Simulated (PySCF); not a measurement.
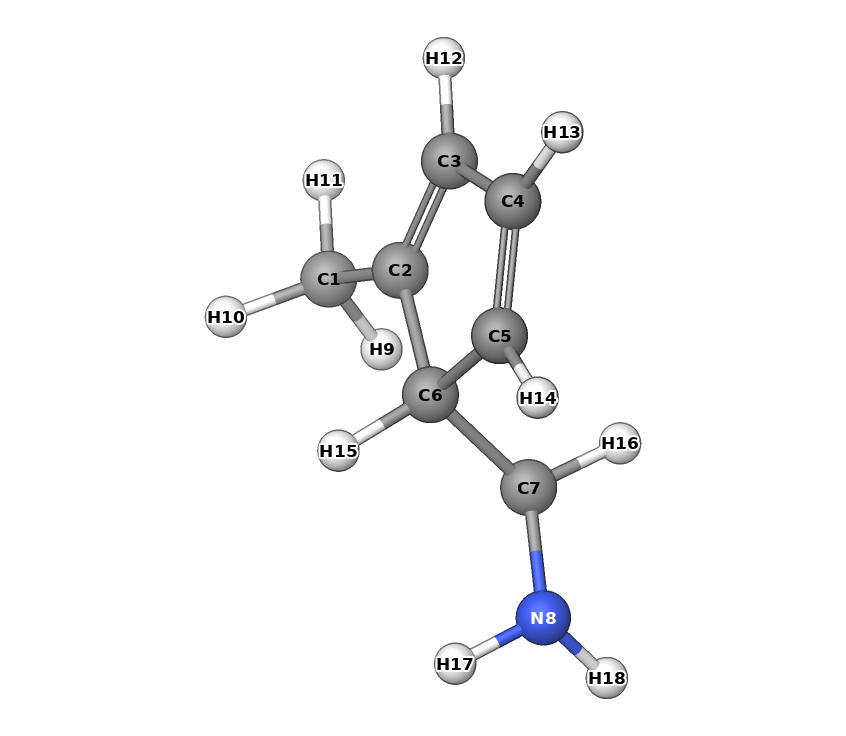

The species is neutral and a spin doublet. The computed structure is the end point of a GFN2-xTB optimisation. No frequency run is at hand to confirm it as a minimum. Computed with UKS B3LYP, pcH-1 on C H N, non-relativistic (PySCF 2.14.0). Fermi-contact and spin-dipolar terms alone, no spin-orbit part.

### Which nucleus has the largest dipolar (anisotropic) hyperfine coupling?

13C at C7: principal values −68.3, −67.3, 135.6 MHz.

List the isotropic and dipolar parts for the nuclei with the largest dipolar parts, one of each equivalent set.

```json
{"atom": "C7", "isotope": "13C", "a_iso (MHz)": "140.5", "dipolar part (MHz)": "−68.3, −67.3, 135.6"}
{"atom": "H16", "isotope": "1H", "a_iso (MHz)": "−27.8", "dipolar part (MHz)": "−30.8, −2.0, 32.8"}
{"atom": "N8", "isotope": "14N", "a_iso (MHz)": "11.8", "dipolar part (MHz)": "−11.7, −11.2, 22.9"}
{"atom": "H18", "isotope": "1H", "a_iso (MHz)": "3.3", "dipolar part (MHz)": "−13.2, −5.6, 18.8"}
{"atom": "H17", "isotope": "1H", "a_iso (MHz)": "12.4", "dipolar part (MHz)": "−13.0, −5.5, 18.5"}
{"atom": "C5", "isotope": "13C", "a_iso (MHz)": "41.5", "dipolar part (MHz)": "−10.5, −1.2, 11.7"}
{"atom": "C4", "isotope": "13C", "a_iso (MHz)": "5.5", "dipolar part (MHz)": "−5.9, −5.0, 10.9"}
{"atom": "H15", "isotope": "1H", "a_iso (MHz)": "28.5", "dipolar part (MHz)": "−4.9, −4.1, 9.0"}
```

The PySCF run behind this (18 atoms in its input) took 1.8 min of wall time on one thread of Intel Xeon at 2.7 GHz, with a peak memory of 0.96 GiB. The host was shared with other jobs.
